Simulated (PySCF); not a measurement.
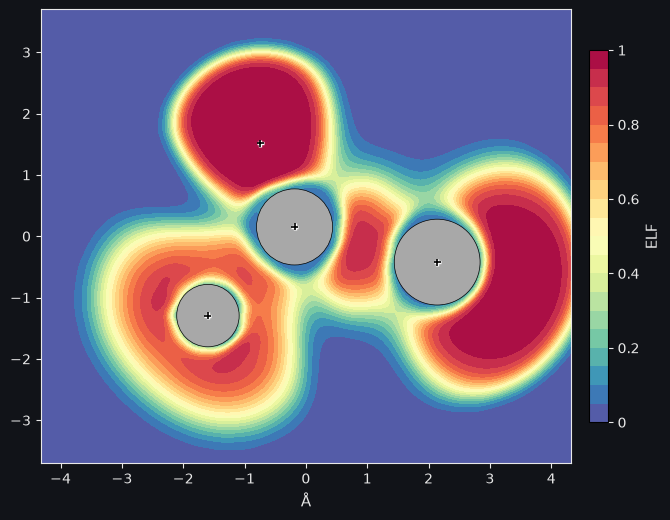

The ELF on a plane through atoms (crosses mark nuclei in the plane; grey discs cover the cores).

All numbers below come from Gaussian-basis quantum chemistry of an isolated molecule with PySCF, energy and nuclear gradient, functional PBE0 in PySCF.

Candidates:
A. C₂BO (charge −1)
B. BrClHSi₂ (charge +1)
C. BH₆NSe

Which system is this?

Candidate B: BrClHSi₂ on the plane of atoms Cl2, Si3 and Si4, which holds Cl, Si and H. Si–Cl (2.02 Å): the ELF peaks at about 0.85 between the atoms: a shared but strongly polarised pair. Si–Si (2.39 Å): the ELF peaks at about 0.95 between the atoms (a shared electron pair).

Timing: 3 timed runs behind this (inputs of 4 to 9 atoms) needed 6.6 to 23 s of wall time each, on 2 threads of various AMD EPYC, Arm Neoverse and Intel Xeon processors. The hosts were shared with other jobs, which can slow a run.
